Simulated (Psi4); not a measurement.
**Run report: GeHCl$_{3}$, energy and gradient calculation**

The run: energy and gradient calculation of GeHCl$_{3}$. Method and program: M06-2X/cc-pVDZ, RKS (Psi4 1.11).

A bond length was changed on purpose from its optimised value. The run did not end well.

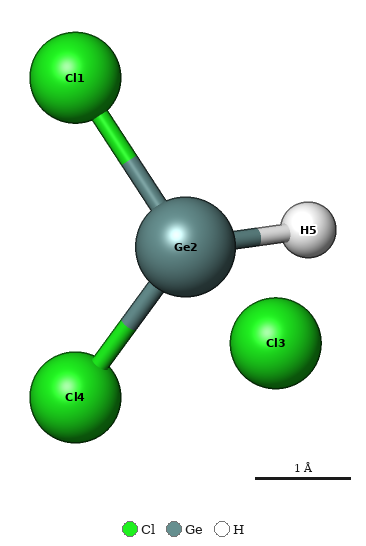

Fig. 1: The structure (ball-and-stick view, seen at an oblique angle; atoms are numbered from 1 in the order of the input). Sticks mark near contacts. Bond lengths as drawn: Cl–Ge 2.13 Å and Ge–H 1.52 Å.

Input (calc.inp)
```
memory 1.6 GB

molecule geom {
  0 1
  Cl    -2.396306     2.217050     1.930501
  Ge    -1.116206     2.320450     0.236001
  Cl     1.117900    -1.767600    -0.185300
  Cl    -2.313706     2.615450    -1.495999
  H     -0.116006     3.460550     0.392801
  units angstrom
  symmetry c1
}

set {
  basis                cc-pVDZ
  reference            rks
  puream               true
  e_convergence        1e-09
  d_convergence        1e-08
  scf_type             pk
  dft_radial_points    99
  dft_spherical_points 590
}

e, wfn = gradient('m06-2x', return_wfn=True)
oeprop(wfn, 'MULLIKEN_CHARGES', 'DIPOLE', 'QUADRUPOLE', title='M06-2X')
```

Hardware: 1 thread of Intel Xeon @ 2.50GHz (Skylake/Cascade Lake), 12 GiB of memory available, shared host.

Run as:
```bash
psi4 -n 1 calc.inp calc.out
```

What the program printed
```
Psi4 1.11 release

gradient() will perform analytic gradient computation.

   => Loading Basis Set <=

    Name: CC-PVDZ
    Role: ORBITAL
    Keyword: BASIS

         ---------------------------------------------------------
                                   SCF
                              RKS Reference
                        1 Threads,   1525 MiB Core
         ---------------------------------------------------------

  ==> Geometry <==

    Molecular point group: c1
    Full point group: C1

    Geometry (in Angstrom), charge = 0, multiplicity = 1:

       Center              X                  Y                   Z               Mass
    ------------   -----------------  -----------------  -----------------  -----------------
         CL          -1.238358093212     0.647871684438     1.782834684976    34.968852682000
         GE           0.041741906788     0.751271684438     0.088334684976    73.921177761000
         CL           2.275847906788    -3.336778315562    -0.332966315024    34.968852682000
         CL          -1.155758093212     1.046271684438    -1.643665315024    34.968852682000
         H            1.041941906788     1.891371684438     0.245134684976     1.007825032230

  Running in c1 symmetry.

  Rotational constants: A =      0.06882  B =      0.02183  C =      0.01786 [cm^-1]
  Rotational constants: A =   2063.22953  B =    654.40769  C =    535.54147 [MHz]
  Nuclear repulsion =  448.862892342279793

  Charge       = 0
  Multiplicity = 1
  Electrons    = 84
  Nalpha       = 42
  Nbeta        = 42

  ==> Algorithm <==

  SCF Algorithm Type is PK.
  DIIS enabled.
  MOM disabled.
  Fractional occupation disabled.
  Guess Type is SAD.
  Energy threshold   = 1.00e-09
  Density threshold  = 1.00e-08
  Integral threshold = 1.00e-12

  ==> Primary Basis <==

  Basis Set: CC-PVDZ
    Blend: CC-PVDZ
    Number of shells: 38
    Number of basis functions: 86
    Number of Cartesian functions: 91
    Spherical Harmonics?: true
    Max angular momentum: 2

  ==> DFT Potential <==

   => LibXC <=

    Version 7.1.2

   => Composite Functional: M06-2X <=

    Deriv               =              1
    GGA                 =           TRUE
    Meta                =           TRUE

    Exchange Hybrid     =           TRUE
    MP2 Hybrid          =          FALSE

   => Exchange Functionals <=

    1.0000   XC_HYB_MGGA_X_M06_2X

   => Exact (HF) Exchange <=

    0.5400               HF

   => Correlation Functionals <=

    1.0000   XC_MGGA_C_M06_2X

   => LibXC Density Thresholds  <==

    XC_MGGA_C_M06_2X:  1.00E-12
    XC_HYB_MGGA_X_M06_2X:  1.00E-15

   => Molecular Quadrature <=

    Radial Scheme          =       TREUTLER
    Pruning Scheme         =           NONE
    Nuclear Scheme         =       TREUTLER

    Blocking Scheme        =         OCTREE
    BS radius alpha        =              1
    Pruning alpha          =              1
    Radial Points          =             99
    Spherical Points       =            590
    Total Points           =         273337
    Total Blocks           =           2095
    Max Points             =            256
    Max Functions          =             86
    Weights Tolerance      =       1.00E-15

  ==> Integral Setup <==

  Using in-core PK algorithm.
   Calculation information:
      Number of atoms:                   5
      Number of AO shells:              38
      Number of primitives:            245
      Number of atomic orbitals:        91
      Number of basis functions:        86

      Integral cutoff                 1.00e-12
      Number of threads:                 1

  Performing in-core PK
  Using 13998822 doubles for integral storage.
  We computed 190076 shell quartets total.
  Whereas there are 274911 unique shell quartets.

  ==> DiskJK: Disk-Based J/K Matrices <==

    J tasked:                  Yes
    K tasked:                  Yes
    wK tasked:                  No
    Memory [MiB]:              417
    Schwarz Cutoff:          1E-12

  Cached 50.0% of DFT collocation blocks in 0.600 [GiB].

  Minimum eigenvalue in the overlap matrix is 1.7043284694E-02.
  Reciprocal condition number of the overlap matrix is 5.1796427918E-03.
    Using symmetric orthogonalization.

  ==> Pre-Iterations <==

  SCF Guess: Superposition of Atomic Densities via on-the-fly atomic UHF (no occupation information).

   -------------------------
    Irrep   Nso     Nmo
   -------------------------
     A         86      86
   -------------------------
    Total      86      86
   -------------------------

  ==> Iterations <==

                        Total Energy        Delta E     RMS |[F,P]|

   @RKS iter SAD: -3454.03783175493527   -3.45404e+03   0.00000e+00
   @RKS iter   1: -3457.44648838747480   -3.40866e+00   1.24507e-02 ADIIS/DIIS
   @RKS iter   2: -3456.86678296051787    5.79705e-01   1.29622e-02 ADIIS/DIIS
   @RKS iter   3: -3457.86507305963414   -9.98290e-01   5.73523e-03 ADIIS/DIIS
   @RKS iter   4: -3457.58432673627294    2.80746e-01   5.72461e-03 ADIIS/DIIS
   @RKS iter   5: -3457.97351097514183   -3.89184e-01   3.00336e-03 ADIIS/DIIS
   @RKS iter   6: -3457.97149197335284    2.01900e-03   3.35081e-03 ADIIS/DIIS
   @RKS iter   7: -3457.89513102302681    7.63610e-02   4.37766e-03 ADIIS/DIIS
   @RKS iter   8: -3458.00213555550226   -1.07005e-01   2.77142e-03 ADIIS/DIIS
   @RKS iter   9: -3457.98820875434330    1.39268e-02   3.08168e-03 ADIIS/DIIS
   @RKS iter  10: -3458.05294363700796   -6.47349e-02   1.35645e-03 ADIIS/DIIS
   @RKS iter  11: -3458.06943494005327   -1.64913e-02   2.01477e-04 ADIIS/DIIS
   @RKS iter  12: -3458.07043303356613   -9.98094e-04   1.48413e-04 ADIIS/DIIS
   @RKS iter  13: -3458.07210976877150   -1.67674e-03   8.66545e-05 DIIS
   @RKS iter  14: -3458.07257870539888   -4.68937e-04   1.27052e-04 ADIIS/DIIS
   @RKS iter  15: -3458.07349198861948   -9.13283e-04   2.16319e-04 ADIIS/DIIS
   @RKS iter  16: -3458.07399930476004   -5.07316e-04   8.76070e-05 DIIS
   @RKS iter  17: -3458.07419796308614   -1.98658e-04   2.53874e-04 ADIIS/DIIS
   @RKS iter  18: -3458.07440405635180   -2.06093e-04   2.59318e-04 ADIIS/DIIS
   @RKS iter  19: -3458.07500680078965   -6.02744e-04   6.61457e-05 DIIS
   @RKS iter  20: -3458.07511369448684   -1.06894e-04   8.74218e-05 DIIS
   @RKS iter  21: -3458.07516912375377   -5.54293e-05   5.74460e-05 DIIS
   @RKS iter  22: -3458.07520973448891   -4.06107e-05   7.44451e-06 DIIS
   @RKS iter  23: -3458.07521136165087   -1.62716e-06   1.41572e-05 DIIS
   @RKS iter  24: -3458.07521334896910   -1.98732e-06   4.40074e-06 DIIS
   @RKS iter  25: -3458.07521356463985   -2.15671e-07   1.51597e-06 DIIS
   @RKS iter  26: -3458.07521359092107   -2.62812e-08   2.38741e-07 DIIS
   @RKS iter  27: -3458.07521359148359   -5.62522e-10   8.75880e-08 DIIS
```

What the run reported

```csv
quantity,value
outcome,stopped at the time limit
wall time,3.1 min
peak memory,1.2 GiB
```

What went wrong

The run was cut off by its time limit, so the output is incomplete.
